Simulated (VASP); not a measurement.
Cr: workfunction calculation (part 1 of 2)

Cr (slab, 12 atoms in the cell), computed with Kohn-Sham DFT of a periodic cell, PBE, VASP PAW PBE potentials, recommended, no spin polarisation (VASP 6.6.1).

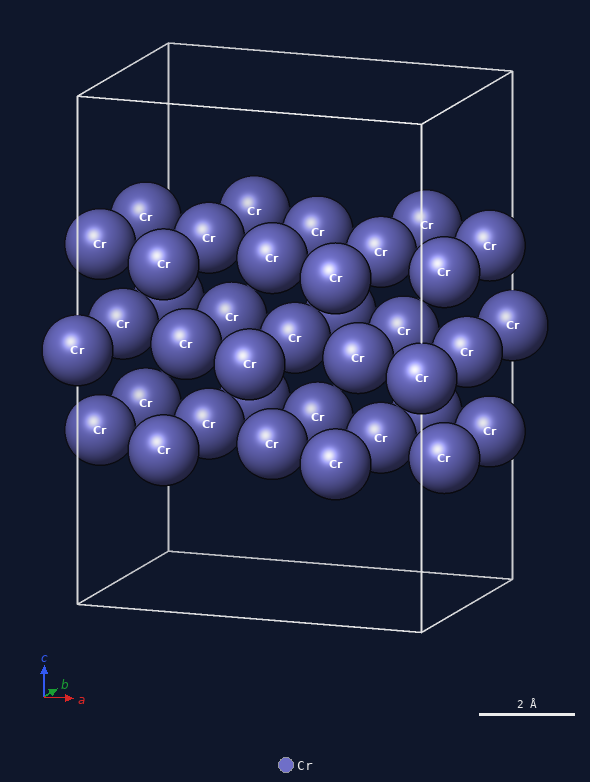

Figure 1. The structure as given in the input (spheres-only view of the 2 × 1 repeat of the cell, with the vacuum cut short, seen slightly off an axis).

## Key numbers

| quantity | value |
| --- | --- |
| outcome | converged |
| electrons treated | 144 |
| free energy | −103.3459 eV |
| Fermi energy of the self-consistent step | −0.741 eV |
| gap on the k-point mesh | none (metallic) |
| largest force (length of the vector) | 0.002 eV/Å |
| hardware | 4 threads of Intel Xeon (Granite Rapids), 128 GiB of memory available, shared host |
| wall time | 86 s (CPU time 5.6 min) |
| peak memory | 0.35 GiB |

## Remarks

The run has no spin polarisation, so a magnetic state may lie lower.

## INCAR
```
SYSTEM = Cr
PREC = Accurate ; ENCUT = 240
EDIFF = 1E-7 ; ISMEAR = 1
SIGMA = 0.1 ; LREAL = .FALSE.
LASPH = .TRUE. ; NELM = 150
ALGO = Normal ; ISIF = 2
LWAVE = .FALSE. ; LCHARG = .TRUE.
LDIPOL = .TRUE. ; IDIPOL = 3
DIPOL = 0.5 0.5 0.500 ; GGA = PE
LVHAR = .TRUE. ; LVACPOTAV = .TRUE.
KPAR = 4
```

## KPOINTS
```
regular mesh
0
G
  9 6 1
  0 0 0
```

## POSCAR
```
Cr                                      
1.0
    3.8928208300      0.0000000000      0.0000000000
    0.0000000000      5.5052800000      0.0000000000
    0.0000000000      0.0000000000     24.5564214300
  Cr            
    12
Direct
     1.0000000000000000    0.7500000000000000    0.4177804233286058
     0.5000000000000000    0.5000000000000000    0.4177804233286058
     0.0000000000000000    0.2500000000000000    0.4177804233286058
     0.5000000000000000    1.0000000000000000    0.4177804233286058
     0.0000000000000000    0.5000000000000000    0.5000000000000000
     0.5000000000000000    0.2500000000000000    0.5000000000000000
     0.0000000000000000    0.0000000000000000    0.5000000000000000
     0.5000000000000000    0.7500000000000000    0.5000000000000000
     1.0000000000000000    0.2500000000000000    0.5822195766713942
     0.5000000000000000    1.0000000000000000    0.5822195766713942
     0.0000000000000000    0.7500000000000000    0.5822195766713942
     0.5000000000000000    0.5000000000000000    0.5822195766713942
```

Command:
```bash
cat potpaw_PBE.64/Cr_pv/POTCAR > POTCAR
mpirun -np 4 vasp_std > vasp.out
```

## OSZICAR
```
N       E                     dE             d eps       ncg     rms          rms(c)
DAV:   1     0.913667490320E+03    0.91367E+03   -0.71299E+04  5000   0.932E+02
DAV:   2    -0.602244022434E+02   -0.97389E+03   -0.94007E+03  3548   0.372E+02
DAV:   3    -0.120624413879E+03   -0.60400E+02   -0.57754E+02  5048   0.790E+01
DAV:   4    -0.123075544514E+03   -0.24511E+01   -0.23562E+01  4776   0.132E+01
DAV:   5    -0.123155722105E+03   -0.80178E-01   -0.79027E-01  4872   0.208E+00    0.434E+01
DAV:   6    -0.121527434556E+03    0.16283E+01   -0.22291E+02  4730   0.712E+01    0.426E+01
DAV:   7    -0.150849898052E+03   -0.29322E+02   -0.56668E+02  5112   0.780E+01    0.822E+01
DAV:   8    -0.102995670324E+03    0.47854E+02   -0.27212E+02  4938   0.517E+01    0.116E+01
DAV:   9    -0.103799853727E+03   -0.80418E+00   -0.24338E+01  4720   0.139E+01    0.681E+00
DAV:  10    -0.103464238718E+03    0.33562E+00   -0.19918E+00  4336   0.589E+00    0.556E+00
DAV:  11    -0.103375622407E+03    0.88616E-01   -0.42771E-01  4816   0.377E+00    0.346E+00
DAV:  12    -0.103352817446E+03    0.22805E-01   -0.15527E-01  4640   0.224E+00    0.157E+00
DAV:  13    -0.103344858874E+03    0.79586E-02   -0.12463E-01  4474   0.208E+00    0.857E-01
DAV:  14    -0.103343452796E+03    0.14061E-02   -0.77304E-03  4352   0.443E-01    0.498E-01
DAV:  15    -0.103343241063E+03    0.21173E-03   -0.79145E-03  4520   0.419E-01    0.116E-01
DAV:  16    -0.103343591805E+03   -0.35074E-03   -0.50023E-04  4432   0.937E-02    0.811E-02
DAV:  17    -0.103344214387E+03   -0.62258E-03   -0.79238E-04  3850   0.999E-02    0.118E-01
DAV:  18    -0.103344636044E+03   -0.42166E-03   -0.20780E-04  4392   0.696E-02    0.635E-02
DAV:  19    -0.103345479061E+03   -0.84302E-03   -0.37869E-04  4364   0.928E-02    0.580E-02
DAV:  20    -0.103345598707E+03   -0.11965E-03   -0.41647E-05  4568   0.384E-02    0.177E-02
DAV:  21    -0.103345788165E+03   -0.18946E-03   -0.98846E-06  4632   0.115E-02    0.981E-03
DAV:  22    -0.103345874198E+03   -0.86033E-04   -0.24078E-06  4000   0.690E-03    0.594E-03
DAV:  23    -0.103345909101E+03   -0.34903E-04   -0.87203E-07  3904   0.464E-03    0.207E-03
DAV:  24    -0.103345915646E+03   -0.65455E-05   -0.20340E-07  2680   0.188E-03    0.858E-04
DAV:  25    -0.103345917361E+03   -0.17150E-05   -0.10438E-07  2560   0.105E-03    0.314E-04
DAV:  26    -0.103345917576E+03   -0.21505E-06   -0.15969E-08  2368   0.483E-04    0.170E-04
DAV:  27    -0.103345917673E+03   -0.96643E-07   -0.10037E-08  2240   0.345E-04
   1 F= -.10334592E+03 E0= -.10334615E+03  d E =0.692640E-03
```

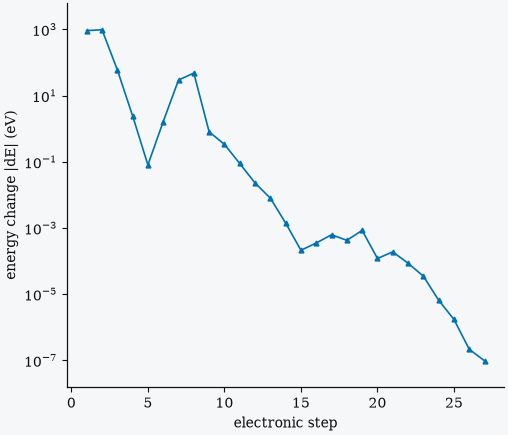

Figure 2. Convergence of the self-consistent field: energy change |dE| against the electronic step. It takes 27 electronic steps. The density is held fixed in the first few steps, and dE rises again when its update begins.

## Parts of OUTCAR
```
SYSTEM = Cr
   PREC = Accurate
   ENCUT = 240
   EDIFF = 1E-7
   ISMEAR = 1
   LREAL = .FALSE.
   LASPH = .TRUE.
   NELM = 150
   ISIF = 2
   GGA = PE

 ion  position               nearest neighbor table
   1  0.000  0.750  0.418-   2 2.38   4 2.38   2 2.38   4 2.38   5 2.44   7 2.44   3 2.75   3 2.75
                             8 2.80   8 2.80
   2  0.500  0.500  0.418-   1 2.38   3 2.38   1 2.38   3 2.38   6 2.44   8 2.44   4 2.75   4 2.75
                             5 2.80   5 2.80
   3  0.000  0.250  0.418-   2 2.38   4 2.38   2 2.38   4 2.38   5 2.44   7 2.44   1 2.75   1 2.75
                             6 2.80   6 2.80
   4  0.500  0.000  0.418-   1 2.38   3 2.38   1 2.38   3 2.38   6 2.44   8 2.44   2 2.75   2 2.75
                             7 2.80   7 2.80
   5  0.000  0.500  0.500-   6 2.38   8 2.38   6 2.38   8 2.38   9 2.44  11 2.44   1 2.44   3 2.44
                             7 2.75   7 2.75   2 2.80  12 2.80   2 2.80  12 2.80
   6  0.500  0.250  0.500-   5 2.38   7 2.38   5 2.38   7 2.38  10 2.44  12 2.44   2 2.44   4 2.44
                             8 2.75   8 2.75   3 2.80   9 2.80   3 2.80   9 2.80
   7  0.000  0.000  0.500-   6 2.38   8 2.38   6 2.38   8 2.38   9 2.44  11 2.44   1 2.44   3 2.44
                             5 2.75   5 2.75   4 2.80   4 2.80  10 2.80  10 2.80
   8  0.500  0.750  0.500-   5 2.38   7 2.38   5 2.38   7 2.38  10 2.44  12 2.44   2 2.44   4 2.44
                             6 2.75   6 2.75   1 2.80   1 2.80  11 2.80  11 2.80
   9  0.000  0.250  0.582-  10 2.38  12 2.38  10 2.38  12 2.38   5 2.44   7 2.44  11 2.75  11 2.75
                             6 2.80   6 2.80
  10  0.500  0.000  0.582-   9 2.38  11 2.38   9 2.38  11 2.38   6 2.44   8 2.44  12 2.75  12 2.75
                             7 2.80   7 2.80
  11  0.000  0.750  0.582-  10 2.38  12 2.38  10 2.38  12 2.38   5 2.44   7 2.44   9 2.75   9 2.75
                             8 2.80   8 2.80
  12  0.500  0.500  0.582-   9 2.38  11 2.38   9 2.38  11 2.38   6 2.44   8 2.44  10 2.75  10 2.75
                             5 2.80   5 2.80

  LATTYP: Found a simple orthorhombic cell.
 ALAT       =     3.8928208300
 B/A-ratio  =     1.4142135589
 C/A-ratio  =     6.3081304027

  Lattice vectors:

 A1 = (   3.8928208300,   0.0000000000,   0.0000000000)
 A2 = (   0.0000000000,   5.5052800000,   0.0000000000)
 A3 = (   0.0000000000,   0.0000000000,  24.5564214300)

Analysis of symmetry for initial positions (statically):
=====================================================================
 Subroutine PRICEL returns following result:

  LATTYP: Found a base centered orthorhombic cell.
 ALAT       =     2.7526400000
 B/A-ratio  =     1.4142135659
 C/A-ratio  =     8.9210435909

  Lattice vectors:

 A1 = (  -1.9464104150,  -1.3763200000,   0.0000000000)
 A2 = (   1.9464104150,  -1.3763200000,   0.0000000000)
 A3 = (   0.0000000000,   0.0000000000,  24.5564214300)

   4 primitive cells build up your supercell.

 Routine SETGRP: Setting up the symmetry group for a
 simple orthorhombic supercell.

 Subroutine GETGRP returns: Found  8 space group operations
 (whereof  8 operations were pure point group operations)
 out of a pool of  8 trial point group operations.

The static configuration has the point symmetry D_2h.

Analysis of symmetry for dynamics (positions and initial velocities):
=====================================================================
 Subroutine PRICEL returns following result:

  LATTYP: Found a base centered orthorhombic cell.
 ALAT       =     2.7526400000
 B/A-ratio  =     1.4142135659
 C/A-ratio  =     8.9210435909

  Lattice vectors:

 A1 = (  -1.9464104150,  -1.3763200000,   0.0000000000)
 A2 = (   1.9464104150,  -1.3763200000,   0.0000000000)
 A3 = (   0.0000000000,   0.0000000000,  24.5564214300)

   4 primitive cells build up your supercell.

 Routine SETGRP: Setting up the symmetry group for a
 simple orthorhombic supercell.

 Subroutine GETGRP returns: Found  8 space group operations
 (whereof  8 operations were pure point group operations)
 out of a pool of  8 trial point group operations.

The dynamic configuration has the point symmetry D_2h.

 Subroutine INISYM returns: Found  8 space group operations
 (whereof  8 operations are pure point group operations),
 and found     4 'primitive' translations

----------------------------------------------------------------------------------------

                                     Primitive cell

  volume of cell :     131.5676

  direct lattice vectors                    reciprocal lattice vectors
    -1.946410415 -1.376320000  0.000000000    -0.256883130 -0.363287608  0.000000000
     1.946410415 -1.376320000  0.000000000     0.256883130 -0.363287608  0.000000000
     0.000000000  0.000000000 24.556421430     0.000000000  0.000000000  0.040722546

  length of vectors
     2.383856171  2.383856171 24.556421430     0.444934634  0.444934634  0.040722546

  position of ions in fractional coordinates (direct lattice)
     0.500000000  0.500000000  0.417780423
     1.000000000  1.000000000  0.500000000
     0.500000000  0.500000000  0.582219577

  ion indices of the primitive-cell ions
   primitive index   ion index
                 1           1
                 2           5
                 3          11

----------------------------------------------------------------------------------------

 KPOINTS: regular mesh

Automatic generation of k-mesh.
 Grid dimensions read from file:
 generate k-points for:    9    6    1

 Generating k-lattice:

  Cartesian coordinates                     Fractional coordinates (reciprocal lattice)
     0.028542570  0.000000000  0.000000000     0.111111111  0.000000000  0.000000000
     0.000000000  0.030273967  0.000000000     0.000000000  0.166666667  0.000000000
     0.000000000  0.000000000  0.040722546     0.000000000  0.000000000  1.000000000

  Length of vectors
     0.028542570  0.030273967  0.040722546

  Shift w.r.t. Gamma in fractional coordinates (k-lattice)
     0.000000000  0.000000000  0.000000000

 Subroutine IBZKPT returns following result:
 ===========================================

 Found     20 irreducible k-points:

 Following reciprocal coordinates:
            Coordinates               Weight
  0.000000  0.000000  0.000000      1.000000
  0.111111  0.000000  0.000000      2.000000
  0.222222  0.000000  0.000000      2.000000
  0.333333  0.000000  0.000000      2.000000
  0.444444  0.000000  0.000000      2.000000
  0.000000  0.166667  0.000000      2.000000
  0.111111  0.166667  0.000000      4.000000
  0.222222  0.166667  0.000000      4.000000
  0.333333  0.166667  0.000000      4.000000
  0.444444  0.166667  0.000000      4.000000
  0.000000  0.333333  0.000000      2.000000
  0.111111  0.333333  0.000000      4.000000
  0.222222  0.333333  0.000000      4.000000
  0.333333  0.333333  0.000000      4.000000
  0.444444  0.333333  0.000000      4.000000
  0.000000  0.500000  0.000000      1.000000
  0.111111  0.500000  0.000000      2.000000
  0.222222  0.500000  0.000000      2.000000
  0.333333  0.500000  0.000000      2.000000
  0.444444  0.500000  0.000000      2.000000
   k-points           NKPTS =     20   k-points in BZ     NKDIM =     20   number of bands    NBANDS=     86
   number of dos      NEDOS =    301   number of ions     NIONS =     12
   total plane-waves  NPLWV =  70560
   dimension x,y,z NGX =    20 NGY =   28 NGZ =  126
   dimension x,y,z NGXF=    40 NGYF=   56 NGZF=  252
   ions per type =              12
   NGX,Y,Z   is equivalent  to a cutoff of   8.54,  8.46,  8.53 a.u.
   NGXF,Y,Z  is equivalent  to a cutoff of  17.08, 16.91, 17.06 a.u.
 SYSTEM =  Cr
   PREC   = accura    normal or accurate (medium, high low for compatibility)
   ISTART =      0    job   : 0-new  1-cont  2-samecut
   ICHARG =      2    charge: 1-file 2-atom 10-const
   ISPIN  =      1    spin polarized calculation?
   LNONCOLLINEAR =      F non collinear calculations
   LSORBIT =      F    spin-orbit coupling
   LASPH  =      T    aspherical Exc in radial PAW
   ENCUT  =  240.0 eV  17.64 Ry    4.20 a.u.   4.92  6.95 31.02*2*pi/ulx,y,z
   NELM   =    150;   NELMIN=  2; NELMDL= -5     # of ELM steps
   EDIFF  = 0.1E-06   stopping-criterion for ELM
   LREAL  =      F    real-space projection
   EDIFFG = 0.1E-05   stopping-criterion for IOM
   NSW    =      0    number of steps for IOM
   IBRION =     -1    ionic relax: 0-MD 1-quasi-New 2-CG
   NFREE  =      0    steps in history (QN), initial steepest desc. (CG)
   ISIF   =      2    stress and relaxation
   ISYM   =      2    0-nonsym 1-usesym 2-fastsym
   POTIM  = 0.5000    time-step for ionic-motion
   TEBEG  =    0.0;   TEEND  =   0.0 temperature during run
   PSTRESS=    0.0 pullay stress
   NELECT =     144.0000    total number of electrons
   NUPDOWN=      -1.0000    fix difference up-down
   EMIN   =  10.00;   EMAX   =-10.00  energy-range for DOS
   EFERMI =   0.00;   METHOD = LEGACY
   ISMEAR =     1;   SIGMA  =   0.10  broadening in eV -4-tet -1-fermi 0-gaus
   EFERMI_NEDOS =   21; number of points for ismear=-14 and -15
   IALGO  =     38    algorithm
   IMIX   =      4    mixing-type and parameters
     AMIX     =   0.40;   BMIX     =  1.00
     AMIX_MAG =   1.60;   BMIX_MAG =  1.00
  volume/ion in A,a.u.               =      43.86       295.95
  Fermi-wavevector in a.u.,A,eV,Ry     =   1.062819  2.008437 15.368930  1.129584
  Thomas-Fermi vector in A             =   2.198283
   LORBIT       =      0    0 simple, 1 ext, 2 COOP (PROOUT), +10 PAW based schemes
   GGA     = PE    functional components
   LHFCALC =     F    Hartree Fock is set to
   AEXX    =    0.0000 exact exchange contribution
   IVDW    =     0    specifies the selected vdW correction
   LEPSILON=     F    determine dielectric tensor
   LRPA    =     F    only Hartree local field effects (RPA)
 non-spin polarized calculation
 Methfessel and Paxton  Order N= 1 SIGMA  =   0.10
  energy-cutoff  :      240.00
  volume of cell :      526.27
 maximum number of plane-waves:      4512
 NGX is ok and might be reduce to    20
   NGX =  9   NGY = 13   NGZ = 63

 dipolmoment           0.000000      0.000000      0.000000 electrons x Angstroem

 number of electron     144.0000933 magnetization

 dipolmoment           0.000000      0.000000     -0.000000 electrons x Angstroem

 Free energy of the ion-electron system (eV)
  ---------------------------------------------------
  ext. energy  EPLUGINS =         0.00000000
  ---------------------------------------------------
  free energy    TOTEN  =      -103.34591767 eV

  energy without entropy =     -103.34661031  energy(sigma->0) =     -103.34614855

 E-fermi :  -0.7413     XC(G=0):  -4.5012     alpha+bet : -5.1944

 val. band max:       -0.7436847540   @ k =   0.3333   0.0000   0.0000
 cond. band min:      -0.7344253786   @ k =   0.1111   0.0000   0.0000
 fundamental gap:      0.0092593753
 Fermi energy:        -0.7412875600

 k-point     1 :       0.0000    0.0000    0.0000
  band No.  band energies     occupation
      1     -44.4680      2.00000
      2     -44.2467      2.00000
      3     -44.1610      2.00000
      4     -44.1610      2.00000
      5     -44.1014      2.00000
      6     -44.0639      2.00000
      7     -44.0444      2.00000
      8     -44.0146      2.00000
      9     -44.0146      2.00000
     10     -43.9274      2.00000
     11     -43.9200      2.00000
     12     -43.9200      2.00000
     13     -43.8299      2.00000
     14     -43.6922      2.00000
     15     -43.6922      2.00000
     16     -43.6799      2.00000
     17     -43.6789      2.00000
     18     -43.6789      2.00000
     19     -43.6373      2.00000
     20     -43.6156      2.00000
     21     -43.6145      2.00000
     22     -43.5829      2.00000
     23     -43.5829      2.00000
     24     -43.5687      2.00000
     25     -43.5687      2.00000
     26     -43.5467      2.00000
     27     -43.5467      2.00000
     28     -43.4948      2.00000
     29     -43.4710      2.00000
     30     -43.4710      2.00000
     31     -43.3999      2.00000
     32     -43.3893      2.00000
     33     -43.2441      2.00000
     34     -43.2246      2.00000
     35     -43.0559      2.00000
     36     -43.0535      2.00000
     37      -7.9244      2.00000
     38      -5.9890      2.00000
     39      -5.2562      2.00000
     40      -5.1417      2.00000
     41      -4.8387      2.00000
     42      -4.7043      2.00000
     43      -4.3631      2.00000
     44      -4.3631      2.00000
     45      -4.2113      2.00000
     46      -3.7748      2.00000
     47      -3.7748      2.00000
     48      -3.1381      2.00000
     49      -3.1381      2.00000
     50      -3.1237      2.00000
     51      -3.0862      2.00000
     52      -2.9127      2.00000
     53      -2.9127      2.00000
     54      -2.9033      2.00000
     55      -2.9033      2.00000
     56      -2.5020      2.00000
     57      -2.3507      2.00000
     58      -2.0757      2.00000
     59      -2.0472      2.00000
     60      -2.0472      2.00000
     61      -1.9821      2.00000
     62      -1.9248      2.00000
     63      -1.9248      2.00000
     64      -1.8838      2.00000
     65      -1.7942      2.00000
     66      -1.7942      2.00000
     67      -1.5755      2.00000
     68      -1.5755      2.00000
     69      -1.2687      2.00000
     70      -1.2276      2.00000
     71      -1.2276      2.00000
     72      -0.8532      2.06696
     73      -0.7597      1.30657
     74      -0.7156      0.58000
     75      -0.1728     -0.00000
     76      -0.0792     -0.00000
     77      -0.0792     -0.00000
     78       0.0151     -0.00000
     79       0.0502     -0.00000
```
